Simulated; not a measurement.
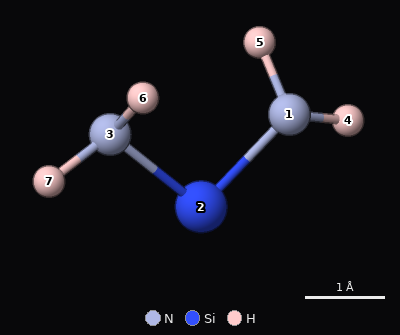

Starting structure of SiN2H4 (coarse preliminary run). A ball-and-stick model, seen at a tilt.

The start comes from a force field.

Theory: RKS PBE-D4/def2-SVP.

Input
```yaml
crystal:
  periodic: [false, false, false]
  atoms:
    - {symbol: N, position_ang: [-0.975700, 0.417800, -0.503900]}
    - {symbol: Si, position_ang: [-0.197000, -1.008800, -0.410700]}
    - {symbol: N, position_ang: [0.998300, -0.353600, 0.543700]}
    - {symbol: H, position_ang: [-1.932500, 0.321000, -0.735500]}
    - {symbol: H, position_ang: [-1.011800, 0.884600, 0.391100]}
    - {symbol: H, position_ang: [1.270600, 0.576400, 0.178300]}
    - {symbol: H, position_ang: [1.909400, -0.905400, 0.491300]}
basis:
  gaussian: {orbitals: def2-SVP}
hamiltonian: {xc: pbe, dispersion: d4}
relax: {f_tol: 0.03, max_steps: 200}
```

Run as
```bash
dft run in.yaml --threads 2 --pin off --events-out ev --progress --plain --max-ram 32768MiB --backend cpu
```

What does the optimiser find from here?

Answer. H6 moves most after the best rigid fit: 0.52 Å. Largest moves by element: H 0.52 Å, N 0.34 Å, Si 0.06 Å. Some distances before and after: N1–Si2 1.628 → 1.745 Å, Si2–N3 1.664 → 1.745 Å, N3–H7 1.066 → 1.022 Å, N1–H4 0.989 → 1.022 Å. Among the angles between lasting bonds that change: Si2–N3–H6 109.9° → 128.4°, Si2–N1–H5 111.8° → 128.4°, H4–N1–H5 102.6° → 111.4°. Over 6 accepted moves (7 points after the start) the energy falls by 1.043 eV. The largest force component goes from 4.7 to 0.017 eV/Å. The line search rejected the trial step at point 5 of the run, counted from 0. The run took of the order of 11 core-seconds on a shared host.

History of the run:

```json
{"step": "0", "E − E(0), eV": "0.0000", "largest force component, eV/Å": "4.7078", "note": ""}
{"step": "1", "E − E(0), eV": "-0.6925", "largest force component, eV/Å": "2.2017", "note": ""}
{"step": "2", "E − E(0), eV": "-0.8599", "largest force component, eV/Å": "0.6685", "note": ""}
{"step": "3", "E − E(0), eV": "-0.9461", "largest force component, eV/Å": "0.8788", "note": ""}
{"step": "4", "E − E(0), eV": "-1.0270", "largest force component, eV/Å": "0.2425", "note": ""}
{"step": "5", "E − E(0), eV": "-0.9986", "largest force component, eV/Å": "0.4231", "note": "rejected"}
{"step": "6", "E − E(0), eV": "-1.0396", "largest force component, eV/Å": "0.1703", "note": ""}
{"step": "7", "E − E(0), eV": "-1.0431", "largest force component, eV/Å": "0.0168", "note": ""}
```

The structure at the end:

```xyz
7

N    -1.2372    0.3219   -0.3574
Si   -0.1842   -1.0671   -0.4321
N     1.2433   -0.4030    0.3194
H    -2.1858    0.2685   -0.7338
H    -1.0421    1.2490    0.0356
H     1.3912    0.5453    0.6811
H     2.0761   -0.9825    0.4415
```

After the run, drawn alike:

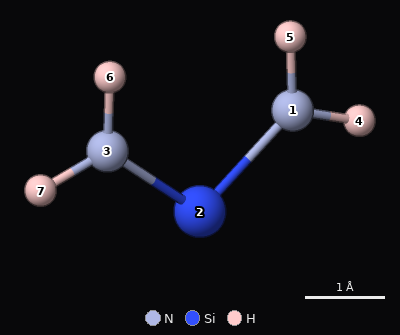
